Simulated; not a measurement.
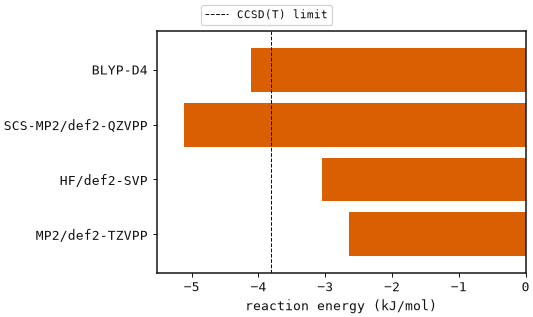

Electronic reaction energy of C₂H₆ClInO (CC[O][InH][Cl]) + BHOF₂ (OB(F)F) → C₂H₅BF₂O (CCOB(F)F) + InH₂OCl ([OH][InH][Cl]) (SMILES in brackets) at several levels (functionals in def2-TZVPP unless a basis is named), isolated molecules at PBE0-D4 triple-zeta geometries, minima by their frequencies, no zero-point or thermal terms. The line is frozen-core CCSD(T) at the basis limit (MP2 extrapolated from triple and quadruple zeta, plus CCSD(T) less MP2 in a smaller set). The distance of SCS-MP2/def2-QZVPP, HF/def2-SVP and MP2/def2-TZVPP to the limit includes basis error. Core potentials past Kr.

Which level comes closest to the line (CCSD(T) limit), and which misses most?

Closest BLYP-D4 (−4.1 kJ/mol), against −3.8 kJ/mol; farthest SCS-MP2/def2-QZVPP (−5.1 kJ/mol).

Give the values.

```
             level  kJ/mol  less CCSD(T) limit
           BLYP-D4    −4.1                −0.3
SCS-MP2/def2-QZVPP    −5.1                −1.3
       HF/def2-SVP    −3.0                 0.8
    MP2/def2-TZVPP    −2.6                 1.2
     CCSD(T) limit    −3.8                 0.0
```

Known limits of this run: outer-core shells are correlated without core-valence functions, which makes the correlated values less sure; spin-orbit coupling is left out, and with In it can shift these values; one conformer of each flexible molecule.
